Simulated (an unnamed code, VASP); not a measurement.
## Os3C2 (graphene on Os) in two plane-wave programs

Aim: how closely do two programs agree when they are given the same cell, functional and k mesh? The structure shown is the end of the VASP relaxation below.

Calculated with the unnamed code; plane waves, with VASP 6.6.1 beside it; single point at PBE with D3(BJ).

## 1. Starting point

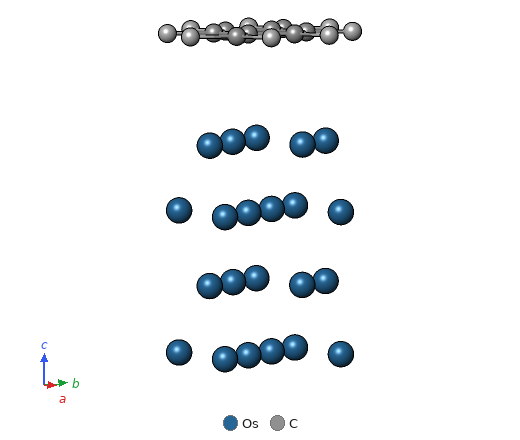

Start, viewed from the side, with the c axis up; osmium blue, carbon grey. Some periodic images of atoms are drawn too.

The cell holds 20 atoms: 12 Os and 8 C. Its edges and angles: a = 4.926 Å, b = 4.926 Å, c = 26.290 Å, α = 90.0°, β = 90.0°, γ = 120.0°. It derives from C. As first built, before any earlier steps moved the atoms: graphene on 4 layers of Os, the metal strained to the sheet. Vacuum lies along c.

## 2. VASP: relaxation, PBE with D3(BJ)

This run makes the geometry at which the two programs are then compared.

Lines of VASP's logs that name or quote its potential files are left out.

INCAR

```
SYSTEM = Os3C2
PREC = Normal
ENCUT = 400
EDIFF = 1E-05
NELM = 120
ISMEAR = 1
SIGMA = 0.1
LREAL = Auto
ALGO = Fast
GGA = PE
IVDW = 12
NBANDS = 84
LASPH = .TRUE.
LORBIT = 11
LWAVE = .FALSE.
LCHARG = .FALSE.
KPAR = 4
IBRION = 2
NSW = 50
ISIF = 2
EDIFFG = -0.03
POTIM = 0.5
MAXMIX = 40
IDIPOL = 3
LDIPOL = .TRUE.
DIPOL = 0.5 0.5 0.517
```

POSCAR

```
Os3C2
1.0
    4.9263516950      0.0000000000      0.0000000000
   -2.4631758470      4.2663457160      0.0000000000
    0.0000000000      0.0000000000     26.2904568410
Os C
12 8
Selective dynamics
Direct
    0.0000000000      0.0000000000      0.3042929250  F F F
    0.3333330000      0.6666670000      0.3042929250  F F F
    0.6666670000      0.3333330000      0.3042929250  F F F
    0.3333333330      0.3333333330      0.3840488210  F F F
    0.6666663330      0.0000003330      0.3840488210  F F F
    0.0000003330      0.6666663330      0.3840488210  F F F
    0.0000000000      0.0000000000      0.4644765430  T T T
    0.3333330000      0.6666670000      0.4644765430  T T T
    0.6666670000      0.3333330000      0.4644765430  T T T
    0.3333333330      0.3333333330      0.5421536700  T T T
    0.6666663330      0.0000003330      0.5421536700  T T T
    0.0000003330      0.6666663330      0.5421536700  T T T
    0.1666666670      0.3333333330      0.6562635170  T T T
    0.1666666670      0.8333333330      0.6562635170  T T T
    0.6666666670      0.3333333330      0.6562635170  T T T
    0.6666666670      0.8333333330      0.6562635170  T T T
    0.3333333330      0.1666666670      0.6562635170  T T T
    0.3333333330      0.6666666670      0.6562635170  T T T
    0.8333333330      0.1666666670      0.6562635170  T T T
    0.8333333330      0.6666666670      0.6562635170  T T T
```

KPOINTS

```
Automatic mesh
0
Gamma
6 6 1
0 0 0
```

Potentials, in the order of the species: Os and C (PBE family, release 64).

Started as:

```sh
> mpirun -np 4 vasp_std
```

Numbers of over 12 decimals in the logs are rounded to 6 here.

Output:

```text
[banner, memory and clock lines left out]
running    4 mpi-ranks, on    1 nodes
 distrk:  each k-point on    1 cores,    4 groups
 distr:  one band on    1 cores,    1 groups

 POSCAR found type information on POSCAR OsC
 POSCAR found :  2 types and      20 ions
 LDA part: xc-table for (Slater+PW92), standard interpolation
 POSCAR, INCAR and KPOINTS ok, starting setup
 FFT: planning ... GRIDC
 FFT: planning ... GRID_SOFT
 FFT: planning ... GRID
 WAVECAR not read
 entering main loop
       N       E                     dE             d eps       ncg     rms          rms(c)
DAV:   1     0.844782539234E+03    0.84478E+03   -0.47986E+04  1176   0.107E+03
DAV:   2    -0.102717654748E+03   -0.94750E+03   -0.86366E+03  1424   0.373E+02
DAV:   3    -0.211285875148E+03   -0.10857E+03   -0.10365E+03  1496   0.111E+02
DAV:   4    -0.217082630167E+03   -0.57968E+01   -0.56043E+01  1632   0.248E+01
DAV:   5    -0.217323912916E+03   -0.24128E+00   -0.23835E+00  1800   0.443E+00    0.485E+01
RMM:   6    -0.337483378339E+03   -0.12016E+03   -0.99810E+01  1317   0.225E+01    0.677E+01
RMM:   7    -0.224544639933E+03    0.11294E+03   -0.50456E+01  1207   0.221E+01    0.379E+01
RMM:   8    -0.260002771404E+03   -0.35458E+02   -0.69349E+01  1320   0.204E+01    0.449E+01
RMM:   9    -0.204645075162E+03    0.55358E+02   -0.27705E+01  1233   0.160E+01    0.171E+01
RMM:  10    -0.201298381257E+03    0.33467E+01   -0.10935E+01  1217   0.107E+01    0.135E+01
RMM:  11    -0.200032711038E+03    0.12657E+01   -0.31379E+00  1272   0.611E+00    0.979E+00
RMM:  12    -0.199886046744E+03    0.14666E+00   -0.10782E+00  1359   0.218E+00    0.868E+00
RMM:  13    -0.200042453467E+03   -0.15641E+00   -0.66558E-01  1235   0.221E+00    0.699E+00
RMM:  14    -0.199824420718E+03    0.21803E+00   -0.24260E-01  1245   0.143E+00    0.434E+00
[...]
RMM:  27    -0.199407964924E+03   -0.99131E-04   -0.80603E-05  1042   0.231E-02    0.258E-02
RMM:  28    -0.199408077719E+03   -0.11280E-03   -0.10689E-04  1066   0.210E-02    0.238E-02
RMM:  29    -0.199408180829E+03   -0.10311E-03   -0.22601E-05   774   0.135E-02    0.258E-02
RMM:  30    -0.199408273099E+03   -0.92270E-04   -0.34717E-05   823   0.118E-02    0.131E-02
RMM:  31    -0.199408296826E+03   -0.23727E-04   -0.61148E-06   722   0.721E-03    0.628E-03
RMM:  32    -0.199408313009E+03   -0.16182E-04   -0.28874E-06   644   0.487E-03    0.474E-03
RMM:  33    -0.199408327626E+03   -0.14617E-04   -0.17336E-06   562   0.383E-03    0.491E-03
RMM:  34    -0.199408333805E+03   -0.61795E-05   -0.15418E-06   550   0.340E-03
   1 F= -.20630809E+03 E0= -.20631291E+03  d E =-.206308E+03
[... from here on, the cycles between the ionic steps are left out ...]
   2 F= -.20631658E+03 E0= -.20632107E+03  d E =-.849723E-02
  26 F= -.20641655E+03 E0= -.20642109E+03  d E =-.383706E-02
  27 F= -.20641667E+03 E0= -.20642122E+03  d E =-.394937E-02
  28 F= -.20641800E+03 E0= -.20642253E+03  d E =-.133348E-02
  29 F= -.20641912E+03 E0= -.20642363E+03  d E =-.245755E-02
  30 F= -.20641912E+03 E0= -.20642365E+03  d E =-.245802E-02
  31 F= -.20641938E+03 E0= -.20642392E+03  d E =-.250656E-03
  32 F= -.20641984E+03 E0= -.20642441E+03  d E =-.712118E-03
  33 F= -.20641963E+03 E0= -.20642427E+03  d E =-.504840E-03
  34 F= -.20641993E+03 E0= -.20642453E+03  d E =-.805142E-03
  35 F= -.20642011E+03 E0= -.20642471E+03  d E =-.180698E-03
  36 F= -.20642018E+03 E0= -.20642478E+03  d E =-.250108E-03
  37 F= -.20642031E+03 E0= -.20642490E+03  d E =-.133229E-03
 ZBRENT: can't locate minimum, use default step
 trial-energy change:   -0.000133  1 .order   -0.000132   -0.000139   -0.000126
 step:   1.0943(harm=  2.8632)  dis= 0.00374  next Energy=  -206.420907 (dE=-0.727E-03)
 bond charge predicted
       N       E                     dE             d eps       ncg     rms          rms(c)
DAV:   1    -0.199616152555E+03   -0.11226E-02   -0.11393E-01  1176   0.103E+00    0.486E-02
RMM:   2    -0.199616142452E+03    0.10103E-04   -0.11902E-03  1191   0.133E-01    0.263E-02
RMM:   3    -0.199616156446E+03   -0.13994E-04   -0.25172E-04  1273   0.471E-02    0.214E-02
RMM:   4    -0.199616167753E+03   -0.11307E-04   -0.29918E-05   793   0.181E-02    0.218E-02
RMM:   5    -0.199616167116E+03    0.63793E-06   -0.77297E-06   712   0.997E-03
  38 F= -.20642058E+03 E0= -.20642511E+03  d E =-.396799E-03
 curvature:  -1.66 expect dE=-0.454E-03 dE for cont linesearch -0.847E-04
 trial: gam= 0.02944 g(F)=  0.273E-03 g(S)=  0.000E+00 ort = 0.237E-03 (trialstep = 0.438E+00)
 search vector abs. value=  0.288E-03
 reached required accuracy - stopping structural energy minimisation
```

OUTCAR, selected parts (step 2):

```text
ion  position               nearest neighbor table
   1  0.000  0.000  0.304-   4 2.66   6 2.66   5 2.66   3 2.84   2 2.84   2 2.84   3 2.84   3 2.84
                             2 2.84
   2  0.333  0.667  0.304-   6 2.66   5 2.66   4 2.66   1 2.84   3 2.84   3 2.84   1 2.84   1 2.84
                             3 2.84
   3  0.667  0.333  0.304-   5 2.66   6 2.66   4 2.66   1 2.84   2 2.84   2 2.84   1 2.84   1 2.84
                             2 2.84
   4  0.333  0.333  0.384-   1 2.66   2 2.66   3 2.66   7 2.68   8 2.68   9 2.68   6 2.84   5 2.84
                             6 2.84   5 2.84   5 2.84   6 2.84
   5  0.667  0.000  0.384-   3 2.66   2 2.66   1 2.66   9 2.68   8 2.68   7 2.68   4 2.84   6 2.84
                             6 2.84   4 2.84   4 2.84   6 2.84
   6  0.000  0.667  0.384-   2 2.66   3 2.66   1 2.66   8 2.68   9 2.68   7 2.68   4 2.84   5 2.84
                             5 2.84   4 2.84   4 2.84   5 2.84
   7  0.000  0.000  0.464-  10 2.62  12 2.62  11 2.62   4 2.68   6 2.68   5 2.68   9 2.84   8 2.84
                             8 2.84   9 2.84   9 2.84   8 2.84
   8  0.333  0.667  0.464-  12 2.62  11 2.62  10 2.62   6 2.68   5 2.68   4 2.68   7 2.84   9 2.84
                             9 2.84   7 2.84   7 2.84   9 2.84
   9  0.667  0.333  0.464-  11 2.62  12 2.62  10 2.62   5 2.68   6 2.68   4 2.68   7 2.84   8 2.84
                             8 2.84   7 2.84   7 2.84   8 2.84
  10  0.333  0.333  0.542-   7 2.62   8 2.62   9 2.62  11 2.84  12 2.84  12 2.84  11 2.84  11 2.84
                            12 2.84
  11  0.667  0.000  0.542-   9 2.62   8 2.62   7 2.62  10 2.84  12 2.84  12 2.84  10 2.84  10 2.84
                            12 2.84
  12  0.000  0.667  0.542-   8 2.62   9 2.62   7 2.62  10 2.84  11 2.84  11 2.84  10 2.84  10 2.84
                            11 2.84
  13  0.167  0.333  0.656-  17 1.42  18 1.42  19 1.42
  14  0.167  0.833  0.656-  18 1.42  17 1.42  20 1.42
  15  0.667  0.333  0.656-  19 1.42  20 1.42  17 1.42
  16  0.667  0.833  0.656-  20 1.42  19 1.42  18 1.42
  17  0.333  0.167  0.656-  13 1.42  14 1.42  15 1.42
  18  0.333  0.667  0.656-  14 1.42  13 1.42  16 1.42
  19  0.833  0.167  0.656-  15 1.42  16 1.42  13 1.42
  20  0.833  0.667  0.656-  16 1.42  15 1.42  14 1.42

  LATTYP: Found a hexagonal cell.
 ALAT       =     4.9263516950
 C/A-ratio  =     5.3366991374

 Subroutine GETGRP returns: Found  6 space group operations
 (whereof  6 operations were pure point group operations)

The static configuration has the point symmetry C_3v.

 Found      7 irreducible k-points:

   k-points           NKPTS =      7   k-points in BZ     NKDIM =      7   number of bands    NBANDS=     84

   dimension x,y,z NGX =    24 NGY =   24 NGZ =  140
   dimension x,y,z NGXF=    48 NGYF=   48 NGZF=  280

   ENCUT  =  400.0 eV  29.40 Ry    5.42 a.u.   8.03  8.03 42.87*2*pi/ulx,y,z

   NELECT =     128.0000    total number of electrons

 k-points in reciprocal lattice and weights: Automatic mesh
   0.00000000  0.00000000  0.00000000       0.028
   0.16666667 -0.00000000  0.00000000       0.167
   0.33333333 -0.00000000  0.00000000       0.167
   0.50000000 -0.00000000  0.00000000       0.083
   0.16666667  0.16666667  0.00000000       0.167
   0.33333333  0.16666667  0.00000000       0.333
   0.33333333  0.33333333  0.00000000       0.056

 Edisp (eV)   -6.80529

 dipolmoment           0.000000      0.000000     -0.105080 electrons x Angstroem

 average (electrostatic) potential at core
       1 -51.6511       2 -51.6527       3 -51.6527       4 -52.1322       5 -52.1323
       6 -52.1323       7 -52.1646       8 -52.1556       9 -52.1556      10 -51.6363
      11 -51.6363      12 -51.6363      13 -54.6844      14 -54.6844      15 -54.6487
      16 -54.6844      17 -54.6844      18 -54.6487      19 -54.6844      20 -54.6844

 E-fermi :   0.7913

 k-point     1 :       0.0000    0.0000    0.0000
  band No.  band energies     occupation
    ...
     60      -0.2455      2.00000
     61      -0.2455      2.00000
     62       0.3584      2.00000
     63       0.3584      2.00000
     64       0.5794      2.01069
     65       1.0306     -0.00368
     66       1.0306     -0.00368
     67       1.4797     -0.00000
     68       1.4797     -0.00000
     69       1.5752     -0.00000
    ...

 k-point     2 :       0.1667   -0.0000    0.0000
  band No.  band energies     occupation
    ...
     61      -0.2672      2.00000
     62       0.2281      2.00000
     63       0.2996      2.00000
     64       0.3903      2.00000
     65       0.5626      2.00569
     66       0.9990     -0.01234
     67       1.3369     -0.00000
     68       1.3459     -0.00000
     69       1.4739     -0.00000
     70       1.5954     -0.00000
    ...

 k-point     3 :       0.3333   -0.0000    0.0000
  band No.  band energies     occupation
    ...
     61       0.1812      2.00000
     62       0.2756      2.00000
     63       0.4585      2.00003
     64       0.5621      2.00557
     65       0.7371      1.78398
     66       0.9255     -0.06731
     67       1.0750     -0.00045
     68       1.1032     -0.00009
     69       1.6571     -0.00000
     70       1.8708     -0.00000
    ...

 Edisp (eV)   -6.80441

  Total     -40.23616   -40.23616    -4.72905    -0.00000     0.00000    -0.00000
  in kB    -116.66686  -116.66686   -13.71213    -0.00000     0.00000    -0.00000
  external pressure =      -82.35 kB  Pullay stress =        0.00 kB

  energy-cutoff  :      400.00
  volume of cell :      552.56
      direct lattice vectors                 reciprocal lattice vectors
     4.926351695  0.000000000  0.000000000     0.202989973  0.117196316  0.000000000
    -2.463175847  4.266345716  0.000000000     0.000000000  0.234392632  0.000000000
     0.000000000  0.000000000 26.290456841     0.000000000  0.000000000  0.038036616

 POSITION                                       TOTAL-FORCE (eV/Angst)
 -----------------------------------------------------------------------------------
      0.00000      0.00000      8.00000        -0.000000     -0.000000      0.745895
     -0.00000      2.84423      8.00000         0.000000     -0.000000      0.748399
      2.46318      1.42211      8.00000        -0.000000     -0.000000      0.748399
      0.82106      1.42212     10.09682         0.010176      0.017625     -0.794385
      3.28423      0.00000     10.09682        -0.020352     -0.000000     -0.794385
     -1.64211      2.84423     10.09682         0.010176     -0.017625     -0.794385
     -0.00000      0.00000     12.20136         0.000000     -0.000000     -0.024851
     -0.00000      2.84423     12.21097         0.000000     -0.000000     -0.001318
      2.46318      1.42211     12.21097        -0.000000     -0.000000     -0.001318
      0.81504      1.41169     14.24755         0.010365      0.017952      0.006716
      3.29627      0.00000     14.24755        -0.020729     -0.000000      0.006716
     -1.64813      2.85465     14.24755         0.010365     -0.017952      0.006716
      0.00052      1.42304     17.48814        -0.009249      0.005890      0.015930
     -1.23105      3.55438     17.48814         0.009726      0.005065      0.015930
      2.46318      1.42212     17.49903         0.000000     -0.000000      0.026113
      1.23053      3.55528     17.48814        -0.000476     -0.010955      0.015930
      1.23213      0.71197     17.48814         0.009726     -0.005065      0.015930
     -0.00000      2.84423     17.49903        -0.000000     -0.000000      0.026113
      3.69371      0.71107     17.48814        -0.000476      0.010955      0.015930
      2.46370      2.84331     17.48814        -0.009249     -0.005890      0.015930
 -----------------------------------------------------------------------------------
    total drift:                               -0.000014     -0.000024      0.005430

  FREE ENERGIE OF THE ION-ELECTRON SYSTEM (eV)
  ---------------------------------------------------
  free  energy   TOTEN  =      -206.4205765495 eV

  energy  without entropy=     -206.4341890798  energy(sigma->0) =     -206.42511406

 reached required accuracy - stopping structural energy minimisation

 vacuum level on the upper side and lower side of the slab         4.866         5.773

 total charge
# of ion       s       p       d       tot
------------------------------------------
    1        0.616   0.523   5.857   6.997
    2        0.616   0.523   5.857   6.996
    3        0.616   0.523   5.857   6.996
    4        0.634   0.718   5.946   7.298
    5        0.634   0.718   5.946   7.298
    6        0.634   0.718   5.946   7.298
    7        0.644   0.740   5.968   7.352
    8        0.642   0.736   5.966   7.344
    9        0.642   0.736   5.966   7.344
   10        0.628   0.539   5.908   7.075
   11        0.628   0.539   5.908   7.075
   12        0.628   0.539   5.908   7.075
   13        0.868   1.790   0.000   2.658
   14        0.868   1.790   0.000   2.658
   15        0.868   1.794   0.000   2.662
   16        0.868   1.790   0.000   2.658
   17        0.868   1.790   0.000   2.658
   18        0.868   1.794   0.000   2.662
   19        0.868   1.790   0.000   2.658
   20        0.868   1.790   0.000   2.658
--------------------------------------------------
tot         14.501  21.881  71.033 107.415

[... 3 further parts left out ...]
```

(Continued in part 2 of 2.)

[Lines on the potential files, build, host, timing and source positions are cut from VASP's logs without a mark.]

[Logs are printed without paths, hosts, clocks, repeated set-up lines and the standing remarks that a program may print on its own settings, such as how far it seeks lower states.]

[Hosts, paths, dates, database ids (printed as entryN), source tags and the programs' standing remarks are cut or masked in the printed files.]
